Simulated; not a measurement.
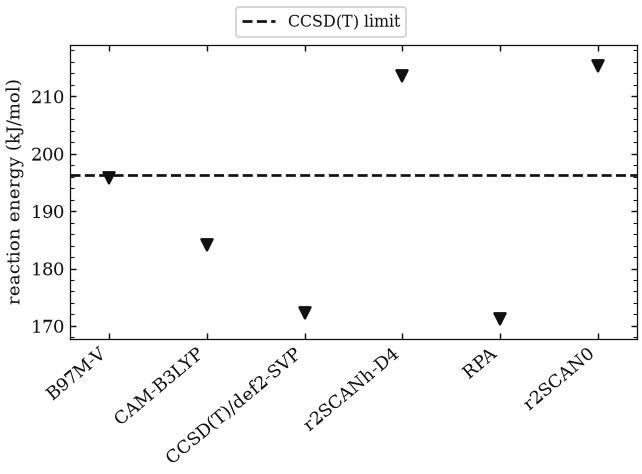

Electronic reaction energy of SiH₄SO₂ (O[SiH](O)S) → SiH₂O₂ (O[Si]O) [singlet] + H₂S (S) (SMILES in brackets) at several levels (functionals in def2-TZVPP unless a basis is named), isolated molecules at PBE0-D4 triple-zeta geometries, minima by their frequencies, no zero-point or thermal terms. The line is frozen-core CCSD(T) at the basis limit (MP2 extrapolated from triple and quadruple zeta, plus CCSD(T) less MP2 in a smaller set). RPA holds a correlation term that converges slowly with the basis, so part of the distance to the limit is basis error. No dispersion term is added to CAM-B3LYP and r2SCAN0. The distance of CCSD(T)/def2-SVP to the limit includes basis error. The limit lies 7.1 kJ/mol from CCSD(T)/def2-TZVPP, so the line itself is uncertain by a part of that.

### What do zero-point energy and temperature add?

Zero-point change −9.6 kJ/mol; at 298.15 K and 1 bar the CCSD(T) limit plus thermal terms gives an enthalpy of reaction of 189.7 and a free energy of 147.1 kJ/mol (harmonic PBE0-D4 modes, ideal gas).

### What range do the values span, the line included?

From 171.3 kJ/mol (RPA) to 215.4 kJ/mol (r2SCAN0).
